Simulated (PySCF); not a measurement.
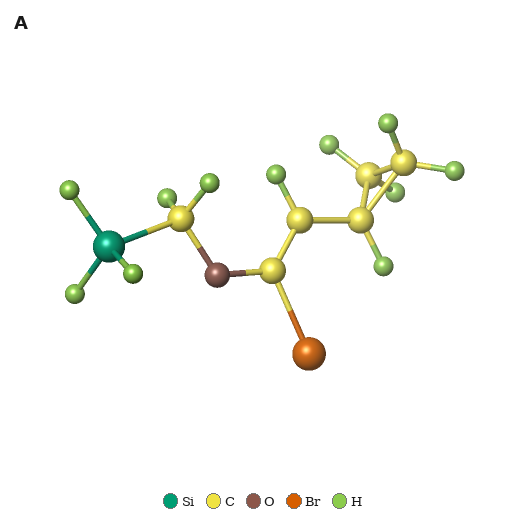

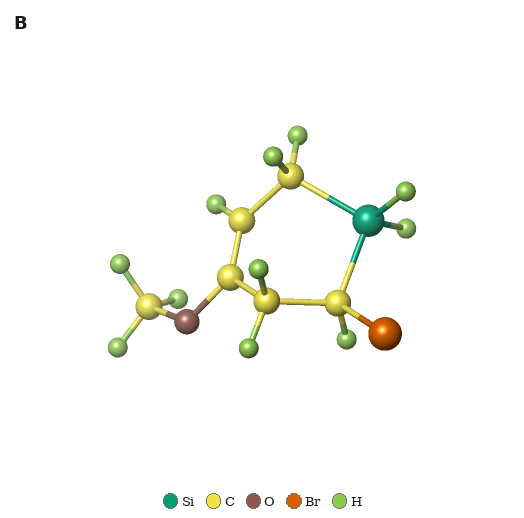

2 stationary structures of one formula. Geometries: GFN2-xTB. Electronic energies: PBE0/pcSseg-1 (PySCF 2.14.0), without zero-point energy. No frequency run is at hand to confirm each as a minimum. Each is one conformer, not always the lowest.

Question: Which structure is the most stable?

Answer: B is lowest; A lies 1.585 eV above it. A is `[SiH3]CO/C(Br)=C/C1CC1`, B is `COC1=CC[SiH2][C@@H](Br)C1`.

The geometry is semi-empirical. Around Br, Si such bond lengths and angles can be off by a tenth of an ångström or more and by several degrees, and values that hang on the shape move with them.

Timing: of two timed runs behind this (PBE0/pcSseg-1 NMR shielding; inputs of 20 atoms), the shorter took 1.8 min of wall time and the longer 2.1 min, on one thread of Arm Neoverse N1. The hosts were shared with other jobs.
